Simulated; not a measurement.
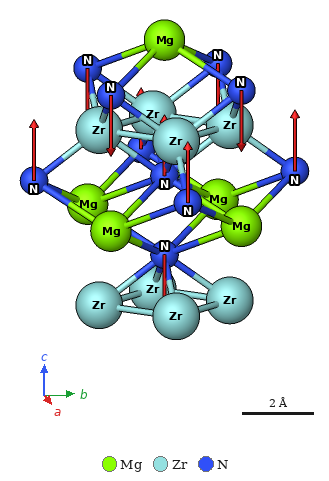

A relaxation of a crystal of MgZr2N2 (a generated structure, set up in I4/mmm) (coarse preliminary run). The starting structure is drawn; red arrows show the displacements (the part carried along by the change of the cell is left out), at their true length.

A ball-and-stick model of the atoms within 4.2 Å of the atom that moves most (axes of the conventional cell (2 times the calculation's cell)), seen slightly off an axis. Lengths and directions refer to the drawn axes.

The calculation used DFT PBE, scalar-relativistic, plane waves, PAW. Settings: plane-wave cutoff 420 eV; k-point mesh 6 × 6 × 6; occupations gaussian; smearing width 0.1 eV; no spin polarisation; cell and atoms relaxed; force threshold 0.04 eV/Å; at most 70 steps.

Atoms of which element are displaced furthest, and by how much?

Nitrogen: up to 1.79 Å, against 0.00 Å for zirconium.

Describe the change and its energy.

The largest moves relative to the cell, 1.79 Å, are those of N atoms. Zr and Mg stay in place. The volume changes by +31.9 %, with a = b 3.747 → 4.326 Å (+15.5 %), c 10.123 → 10.014 Å (−1.1 %). Near-neighbour distances that change, for instance: Mg–N 3.924 → 2.091 Å, Mg–N 2.883 → 4.226 Å, Zr–Zr 2.649 → 3.059 Å, Mg–Zr 3.149 → 3.308 Å. New near contacts form, among them: Mg–N (3.92 → 2.09 Å). Among the angles between lasting bonds that change: Zr–N–Zr 106.7° → 158.4°, Zr–N–Zr 69.1° → 88.0°. The space group stays I4/mmm (No. 139). Over 17 accepted moves (19 points after the start) the energy falls by 936 meV per atom. The largest force component goes from 2.6 to 0.00028 eV/Å. Pressure: 9.11 GPa at the start and 0.16 GPa at the end. At 2 points the geometry stayed and the basis and grid were re-selected for the new cell (energy shift of 36.2 meV per atom at most each time). The run took 62 s on 1 thread of Intel(R) Xeon(R) Platinum 8488C (Sapphire Rapids), with other jobs on the host, peak memory 0.45 GiB.
